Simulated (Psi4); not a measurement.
## Excited-state calculation, with input and output: Si₂H₆

System: Si₂H₆.
Method: TDA (PBE0)/def2-TZVP, RKS (Psi4 1.11).

The geometry comes from this level: PBE0-D4/def2-TZVP.

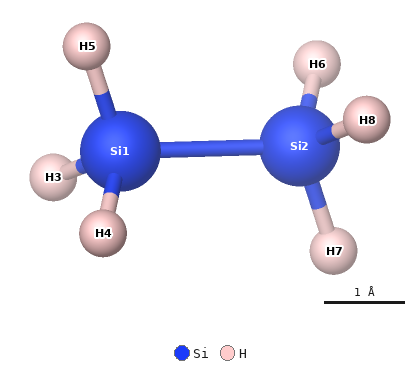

Fig. 1: The structure as given in the input (ball-and-stick view, seen at a tilt; atoms are numbered from 1 in the order of the input).

Input file (job.py)
```python
import psi4

psi4.set_memory('1600 MB')
psi4.set_num_threads(1)
psi4.core.set_output_file('h6si2.out', False)

molecule = psi4.geometry("""
0 1
Si    -0.340500     0.490200    -1.004900
Si     0.363500    -0.504400     0.991000
H      0.833900     0.948200    -1.794900
H     -1.112900    -0.483900    -1.821900
H     -1.208000     1.664100    -0.717900
H      1.139000     0.468600     1.806300
H      1.228100    -1.680500     0.704000
H     -0.811000    -0.959200     1.782600
units angstrom
symmetry c1
""")

psi4.set_options({
    'basis': 'def2-TZVP',
    'reference': 'rks',
    'puream': True,
    'scf_type': 'pk',
    'dft_radial_points': 99,
    'dft_spherical_points': 590,
    'save_jk': True,
})

from psi4.driver.procrouting.response.scf_response import tdscf_excitations
energy_value, wavefunction = psi4.energy('pbe0', molecule=molecule, return_wfn=True)
states = tdscf_excitations(wavefunction, states=5, tda=True)
for k, s in enumerate(states, 1):
    print(f"root {k}: {s['EXCITATION ENERGY'] * 27.211386:.4f} eV  f = {s['OSCILLATOR STRENGTH (LEN)']:.4f}  {s['SYMMETRY']}")
print('E =', round(energy_value, 9))
for k, v in sorted(psi4.core.scalar_variables().items()):
    print(f'{k:45s} {v:18.10f}')
```

Hardware: 1 thread of Intel Xeon (Sapphire Rapids), 16 GiB of memory available, shared host.

Launch command:
```bash
python job.py
```

The program's output
```
=> Loading Basis Set <=

    Name: DEF2-TZVP
    Role: ORBITAL
    Keyword: BASIS

         ---------------------------------------------------------
                                   SCF
                              RKS Reference
                        1 Threads,   1525 MiB Core
         ---------------------------------------------------------

  ==> Geometry <==

    Molecular point group: c1
    Full point group: C1

    Geometry (in Angstrom), charge = 0, multiplicity = 1:

       Center              X                  Y                   Z               Mass
    ------------   -----------------  -----------------  -----------------  -----------------
         SI          -0.352001625503     0.497301625503    -0.997948374497    27.976926534650
         SI           0.351998374497    -0.497298374497     0.997951625503    27.976926534650
         H            0.822398374497     0.955301625503    -1.787948374497     1.007825032230
         H           -1.124401625503    -0.476798374497    -1.814948374497     1.007825032230
         H           -1.219501625503     1.671201625503    -0.710948374497     1.007825032230
         H            1.127498374497     0.475701625503     1.813251625503     1.007825032230
         H            1.216598374497    -1.673398374497     0.710951625503     1.007825032230
         H           -0.822501625503    -0.952098374497     1.789551625503     1.007825032230

  Running in c1 symmetry.

  Rotational constants: A =      1.43167  B =      0.16934  C =      0.16934 [cm^-1]
  Rotational constants: A =  42920.40303  B =   5076.82377  C =   5076.82214 [MHz]
  Nuclear repulsion =   90.773081159957201

  Charge       = 0
  Multiplicity = 1
  Electrons    = 34
  Nalpha       = 17
  Nbeta        = 17

  ==> Algorithm <==

  SCF Algorithm Type is PK.
  DIIS enabled.
  MOM disabled.
  Fractional occupation disabled.
  Guess Type is SAD.
  Energy threshold   = 1.00e-06
  Density threshold  = 1.00e-06
  Integral threshold = 1.00e-12

  ==> Primary Basis <==

  Basis Set: DEF2-TZVP
    Blend: DEF2-TZVP
    Number of shells: 50
    Number of basis functions: 110
    Number of Cartesian functions: 120
    Spherical Harmonics?: true
    Max angular momentum: 3

  ==> DFT Potential <==

   => LibXC <=

    Version 7.1.2

   => Composite Functional: PBE0 <=

    PBE0 Hyb-GGA Exchange-Correlation Functional

    Deriv               =              1
    GGA                 =           TRUE
    Meta                =          FALSE

    Exchange Hybrid     =           TRUE
    MP2 Hybrid          =          FALSE

   => Exchange Functionals <=

    0.7500   Perdew, Burke & Ernzerhof

   => Exact (HF) Exchange <=

    0.2500               HF

   => Correlation Functionals <=

    1.0000   Perdew, Burke & Ernzerhof

   => LibXC Density Thresholds  <==

    XC_HYB_GGA_XC_PBEH:  1.00E-15

   => Molecular Quadrature <=

    Radial Scheme          =       TREUTLER
    Pruning Scheme         =           NONE
    Nuclear Scheme         =       TREUTLER

    Blocking Scheme        =         OCTREE
    BS radius alpha        =              1
    Pruning alpha          =              1
    Radial Points          =             99
    Spherical Points       =            590
    Total Points           =         445326
    Total Blocks           =           3186
    Max Points             =            256
    Max Functions          =            109
    Weights Tolerance      =       1.00E-15

  ==> Integral Setup <==

  Using in-core PK algorithm.
   Calculation information:
      Number of atoms:                   8
      Number of AO shells:              50
      Number of primitives:             90
      Number of atomic orbitals:       120
      Number of basis functions:       110

      Integral cutoff                 1.00e-12
      Number of threads:                 1

  Performing in-core PK
  Using 37277130 doubles for integral storage.
  We computed 731943 shell quartets total.
  Whereas there are 813450 unique shell quartets.

  ==> DiskJK: Disk-Based J/K Matrices <==

    J tasked:                  Yes
    K tasked:                  Yes
    wK tasked:                  No
    Memory [MiB]:             1117
    Schwarz Cutoff:          1E-12

  Cached 2.4% of DFT collocation blocks in 0.028 [GiB].

  Minimum eigenvalue in the overlap matrix is 2.1100782520E-03.
  Reciprocal condition number of the overlap matrix is 4.0508698784E-04.
    Using symmetric orthogonalization.

  ==> Pre-Iterations <==

  SCF Guess: Superposition of Atomic Densities via on-the-fly atomic UHF (no occupation information).

   -------------------------
    Irrep   Nso     Nmo
   -------------------------
     A        110     110
   -------------------------
    Total     110     110
   -------------------------

  ==> Iterations <==

                        Total Energy        Delta E     RMS |[F,P]|

   @RKS iter SAD:  -581.84641865705817   -5.81846e+02   0.00000e+00
   @RKS iter   1:  -582.27392630399959   -4.27508e-01   3.78648e-03 ADIIS/DIIS
   @RKS iter   2:  -582.30887241573703   -3.49461e-02   2.52712e-03 ADIIS/DIIS
   @RKS iter   3:  -582.33785492460891   -2.89825e-02   2.07423e-04 ADIIS/DIIS
   @RKS iter   4:  -582.33822568209700   -3.70757e-04   5.34945e-05 DIIS
   @RKS iter   5:  -582.33825121565371   -2.55336e-05   2.54825e-06 DIIS
   @RKS iter   6:  -582.33825128993215   -7.42784e-08   4.45968e-07 DIIS
  Energy and wave function converged.

  ==> Post-Iterations <==

   Electrons on quadrature grid:
      Ntotal   =   33.9999998044 ; deviation = -1.956e-07

    Orbital Energies [Eh]
    ---------------------

    Doubly Occupied:

       1A    -66.240416     2A    -66.240411     3A     -5.324186
       4A     -5.324097     5A     -3.657804     6A     -3.657386
       7A     -3.657386     8A     -3.657331     9A     -3.657331
      10A     -3.657192    11A     -0.585387    12A     -0.520929
      13A     -0.376517    14A     -0.376510    15A     -0.351511
      16A     -0.351503    17A     -0.308250

    Virtual:

      18A      0.010946    19A      0.010950    20A      0.018850
      21A      0.035002    22A      0.053638    23A      0.053644
      24A      0.082031    25A      0.136074    26A      0.154625
      27A      0.154626    28A      0.192107    29A      0.192108
      30A      0.192788    31A      0.192790    32A      0.196848
      33A      0.289418    34A      0.315469    35A      0.315474
      36A      0.325285    37A      0.325287    38A      0.351987
      39A      0.362806    40A      0.362810    41A      0.400721
      42A      0.467011    43A      0.499624    44A      0.499636
      45A      0.517692    46A      0.602056    47A      0.667639
      48A      0.667644    49A      0.869639    50A      0.883051
      51A      0.883057    52A      0.902784    53A      0.916005
      54A      0.961322    55A      0.961323    56A      1.010325
      57A      1.010327    58A      1.023390    59A      1.023395
      60A      1.049669    61A      1.088139    62A      1.088143
      63A      1.113567    64A      1.124357    65A      1.124361
      66A      1.158982    67A      1.186977    68A      1.186980
      69A      1.242541    70A      1.322710    71A      1.366191
      72A      1.366194    73A      1.379765    74A      1.379770
      75A      1.568976    76A      1.571982    77A      1.571988
      78A      1.834154    79A      1.850186    80A      1.850191
      81A      1.909517    82A      1.909529    83A      1.919143
      84A      1.954367    85A      1.954402    86A      1.968564
      87A      1.980055    88A      2.019552    89A      2.019573
      90A      2.087337    91A      2.281806    92A      2.338181
      93A      2.350114    94A      2.350124    95A      2.391495
      96A      2.391501    97A      2.571969    98A      2.685723
      99A      2.809231   100A      2.809261   101A      2.890725
     102A      2.890746   103A      6.187306   104A      6.187329
     105A      6.216657   106A      6.216678   107A      6.274405
     108A      6.394003   109A     10.547459   110A     10.682120

    Final Occupation by Irrep:
              A
    DOCC [    17 ]
    NA   [    17 ]
    NB   [    17 ]

  @RKS Final Energy:  -582.33825128993215

   => Energetics <=

    Nuclear Repulsion Energy =             90.7730811599572007
    One-Electron Energy =                -986.8946871918994930
    Two-Electron Energy =                 346.8699452183501535
    DFT Exchange-Correlation Energy =     -33.0865904763401275
    Empirical Dispersion Energy =           0.0000000000000000
    VV10 Nonlocal Energy =                  0.0000000000000000
    Total Energy =                       -582.3382512899322592

Computation Completed

Properties will be evaluated at   0.000000,   0.000000,   0.000000 [a0]

Properties computed using the SCF density matrix

 Multipole Moments:

 ------------------------------------------------------------------------------------
     Multipole            Electronic (a.u.)      Nuclear  (a.u.)        Total (a.u.)
 ------------------------------------------------------------------------------------

 L = 1.  Multiply by 2.5417464519 to convert [e a0] to [Debye]
 Dipole X            :         -0.0001241            0.0000845           -0.0000396
 Dipole Y            :          0.0001281           -0.0000845            0.0000436
 Dipole Z            :          0.0001315           -0.0000845            0.0000469
 Magnitude           :                                                    0.0000753

 ------------------------------------------------------------------------------------

	total time  =         22 seconds =       0.37 minutes

******************************************************************************************
**********                               WARNING                                **********
**********       The names of excited state variables changed between 1.5       **********
**********     and 1.6. For a quick solution, remove the symmetry specifier     **********
**********   from the variable name. For full details, see 'Notes on Psivars'   **********
**********                        in the documentation.                         **********
******************************************************************************************

         ---------------------------------------------------------
                         TDSCF excitation energies
         ---------------------------------------------------------

  ==> Options <==

     Residual threshold  : 1.0000e-04
     Initial guess       : denominators
     Reference           : RHF
     Solver type         : TDA (Davidson)

  ==> Requested Excitations <==

      5 singlet states with A symmetry

  ==> Seeking the lowest 5 singlet states with A symmetry

                         Generalized Davidson Solver

  ==> Options <==

    Max number of iterations        = 60
    Eigenvector tolerance           = 1.0000e-04
    Max number of expansion vectors = 1000

  => Iterations <=
                           Max[D[value]]     Max[|R|]   # vectors
  DavidsonSolver iter   1:   3.08139e-01  6.75318e-02     20
  DavidsonSolver iter   2:   7.76275e-03  1.35998e-02     25
  DavidsonSolver iter   3:   1.97357e-04  3.56390e-03     30
  DavidsonSolver iter   4:   7.40440e-06  8.66220e-04     35
  DavidsonSolver iter   5:   5.20607e-07  9.85784e-05     39      Converged

******************************************************************************************
**********                               WARNING                                **********
**********  Length-gauge rotatory strengths are **NOT** gauge-origin invariant  **********
******************************************************************************************

                                    Excitation Energy         Total Energy        Oscillator Strength             Rotatory Strength
     #   Sym: GS->ES (Trans)        au              eV              au          au (length)    au (velocity)    au (length)    au (velocity)
    ---- -------------------- --------------- --------------- --------------- --------------- --------------- --------------- ---------------
     1        A->A (1 A)       0.27466         7.47383        -582.06359       0.0249          0.0000          0.0003         -0.0000
     2        A->A (1 A)       0.27466         7.47391        -582.06359       0.0248          0.0000          0.0003         -0.0000
     3        A->A (1 A)       0.29472         8.01980        -582.04353       0.4648          0.3393          0.0010          0.0008
     4        A->A (1 A)       0.29922         8.14224        -582.03903       0.0000          0.0000          0.0000          0.0000
     5        A->A (1 A)       0.30704         8.35493        -582.03121       0.0000          0.0000         -0.0001          0.0000

Contributing excitations
Only contributions with abs(coeff) > 1.00e-01 will be printed:

Excited State    1 (1 A):   0.27466 au   165.89 nm f = 0.0249
  Sums of squares: Xssq =  1.000000e+00
     15a  ->  18a     0.128540 ( 1.652%)
     16a  ->  19a     0.128574 ( 1.653%)
     16a  ->  20a     0.141004 ( 1.988%)
     17a  ->  18a    -0.939030 (88.178%)

Excited State    2 (1 A):   0.27466 au   165.89 nm f = 0.0248
  Sums of squares: Xssq =  1.000000e+00
     15a  ->  19a    -0.128528 ( 1.652%)
     15a  ->  20a     0.140977 ( 1.987%)
     16a  ->  18a     0.128580 ( 1.653%)
     17a  ->  19a    -0.939031 (88.178%)

Excited State    3 (1 A):   0.29472 au   154.60 nm f = 0.4648
  Sums of squares: Xssq =  1.000000e+00
     15a  ->  19a     0.270811 ( 7.334%)
     16a  ->  18a     0.270872 ( 7.337%)
     17a  ->  20a     0.910418 (82.886%)

Excited State    4 (1 A):   0.29922 au   152.27 nm f = 0.0000
  Sums of squares: Xssq =  1.000000e+00
     13a  ->  19a     0.112150 ( 1.258%)
     14a  ->  18a     0.112158 ( 1.258%)
     17a  ->  21a    -0.982679 (96.566%)

Excited State    5 (1 A):   0.30704 au   148.40 nm f = 0.0000
  Sums of squares: Xssq =  1.000000e+00
     17a  ->  22a    -0.996696 (99.340%)

******************************************************************************************
**********                               WARNING                                **********
**********       The names of excited state variables changed between 1.5       **********
**********     and 1.6. For a quick solution, remove the symmetry specifier     **********
**********   from the variable name. For full details, see 'Notes on Psivars'   **********
**********                        in the documentation.                         **********
******************************************************************************************
```

Standard output
```
root 1: 7.4738 eV  f = 0.0249  A
root 2: 7.4739 eV  f = 0.0248  A
root 3: 8.0198 eV  f = 0.4648  A
root 4: 8.1422 eV  f = 0.0000  A
root 5: 8.3549 eV  f = 0.0000  A
E = -582.33825129
CURRENT ENERGY                                   -582.3382512899
CURRENT REFERENCE ENERGY                         -582.3382512899
DD SOLVATION ENERGY                                 0.0000000000
DFT FUNCTIONAL TOTAL ENERGY                      -582.3382512899
DFT TOTAL ENERGY                                 -582.3382512899
DFT VV10 ENERGY                                     0.0000000000
DFT XC ENERGY                                     -33.0865904763
GRID ELECTRONS ALPHA                               16.9999999022
GRID ELECTRONS BETA                                16.9999999022
GRID ELECTRONS TOTAL                               33.9999998044
NUCLEAR REPULSION ENERGY                           90.7730811600
ONE-ELECTRON ENERGY                              -986.8946871919
PCM POLARIZATION ENERGY                             0.0000000000
PE ENERGY                                           0.0000000000
SCF ITERATION ENERGY                             -582.3382512899
SCF ITERATIONS                                      6.0000000000
SCF TOTAL ENERGY                                 -582.3382512899
TWO-ELECTRON ENERGY                               346.8699452184
XC GRID RADIAL POINTS                              99.0000000000
XC GRID SPHERICAL POINTS                          590.0000000000
XC GRID TOTAL POINTS                           445326.0000000000
```

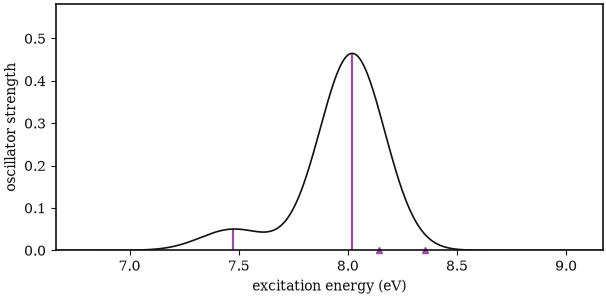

Fig. 2: Computed excitations as sticks (degenerate states added up, dark ones marked on the axis), with a Gaussian envelope of 0.35 eV full width at half maximum, scaled to the tallest. Of the 5 states the lowest lies at 7.47 eV (f = 0.025); the strongest line is at 8.02 eV, or 155 nm (f = 0.465).

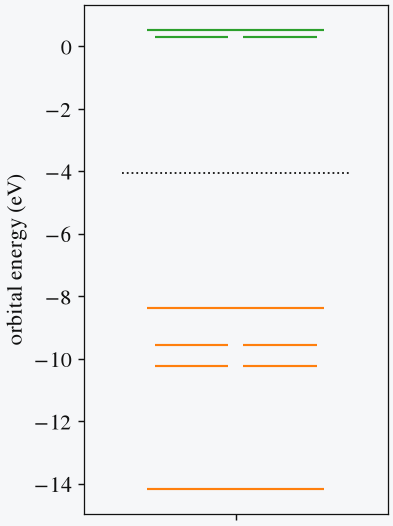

Fig. 3: Orbital energies near the frontier; the dotted line parts filled from empty levels, and levels within 0.02 eV of each other stand side by side. Highest filled −8.39 eV, lowest empty 0.30 eV, 8.69 eV apart.

Results in brief

```json
{"quantity": "outcome", "value": "converged"}
{"quantity": "total energy", "value": "−582.338251 hartree"}
{"quantity": "basis functions", "value": "110"}
{"quantity": "HOMO", "value": "−8.39 eV"}
{"quantity": "LUMO", "value": "0.30 eV"}
{"quantity": "dipole moment", "value": "0.00 D"}
{"quantity": "lowest excitation", "value": "7.47 eV"}
{"quantity": "wall time", "value": "66 s"}
{"quantity": "peak memory", "value": "0.58 GiB"}
```
